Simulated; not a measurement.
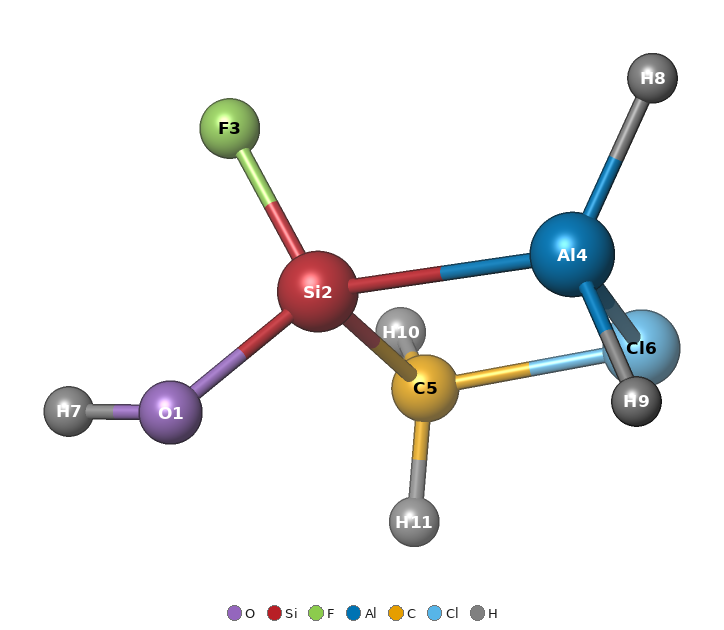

Atoms fade into the background with distance from the viewer. The computed structure is the end point of a PBE-D4/def2-SVP optimisation. No frequency run is at hand to confirm it as a minimum.

What is the conformation of the ring Si2–Al4–Cl6–C5?

It is puckered (butterfly). The Cremer–Pople amplitude Q is 0.18 Å.

Give the torsion angles round the ring, beginning with the bond from its second to its third atom.

−9°, 10°, −11°, 8°.

Timing: a run of the calculation behind this (11 atoms in its input) took 40 s (wall time) on 4 threads of Arm Neoverse V1. The host was shared, so the time is rough. The program was a development build.
